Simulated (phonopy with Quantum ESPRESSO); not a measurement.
# GeBr₂: zone-centre modes as displacements

A single layer of GeBr₂ with a hexagonal cell, 3.2 Å from its lowest to its highest nuclei; a = 3.907 Å in the plane. The arrows show how the atoms move in two of the vibrations at the zone centre; half a period later all arrows turn round. Modes computed with LDA in Quantum ESPRESSO and phonopy from the forces in 1 × 1 × 1 supercells with displaced atoms (6 × 6 × 1 k-points for the unit cell).

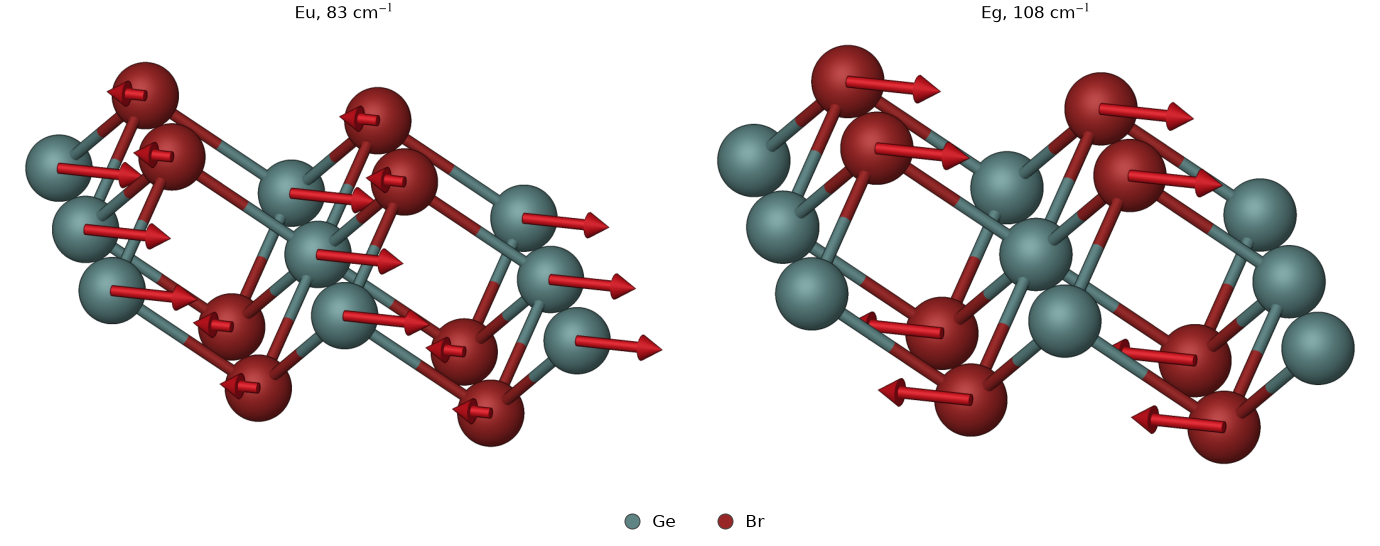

- The Eu mode at 83 cm⁻¹ is twofold, so the motion can also point elsewhere; in it Ge has 69 % of the kinetic energy.
- The Eg mode at 108 cm⁻¹ is twofold, so the motion can also point elsewhere; in it only Br atoms move.

The run (Quantum ESPRESSO, forces on displaced supercells, LDA, GeBr2, 3 atoms, k-mesh 6×6×1, supercell 1×1×1) took 1.9 min on 2 threads of Arm Neoverse V1, shared host.

[This study's Quantum ESPRESSO runs used version 7.5.]
